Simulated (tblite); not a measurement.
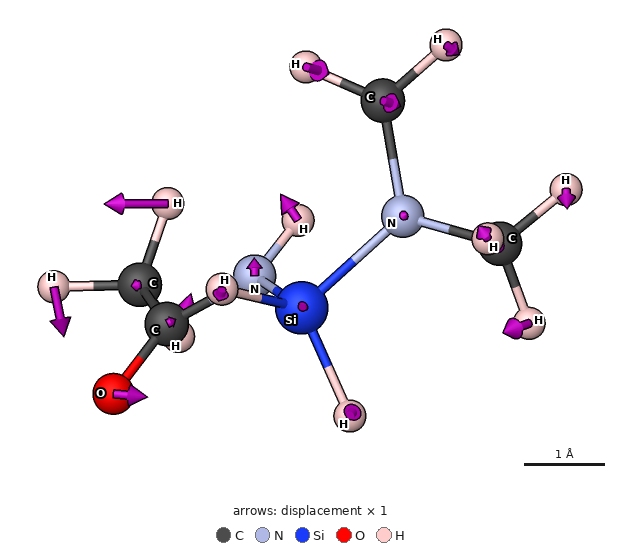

This is a relaxation of C₄H₁₁N₂OSi (multiplicity 2). The starting structure is drawn; purple arrows show the displacements, at their true length. The two geometries are superimposed by the best rigid fit.

The picture is a ball-and-stick view, seen from a free direction.

Level of theory: GFN2-xTB geometry optimisation, gas phase (tblite 0.8.0). 

**What did the optimiser do to the structure, and how much energy did it gain?**

The atom that moves furthest after the best rigid fit is an H atom (0.85 Å). Largest moves by element: H 0.85 Å, O 0.45 Å, C 0.34 Å, N 0.24 Å, Si 0.11 Å. Near-neighbour distances that change, for instance: O–Si 3.041 → 2.689 Å, C–N 1.476 → 1.372 Å, H–Si 1.488 → 1.456 Å, C–H 1.101 → 1.071 Å. Among the angles between lasting bonds that change: Si–N–H 114.4° → 126.3°, Si–N–C 121.8° → 113.6°, N–C–O 126.4° → 118.9°. Among other motions, groups turn about C–C by about 30°. Over 119 geometry steps the energy falls by 0.488 eV. Cost: 1.4 s on 1 thread of Arm Neoverse N1 (shared host).
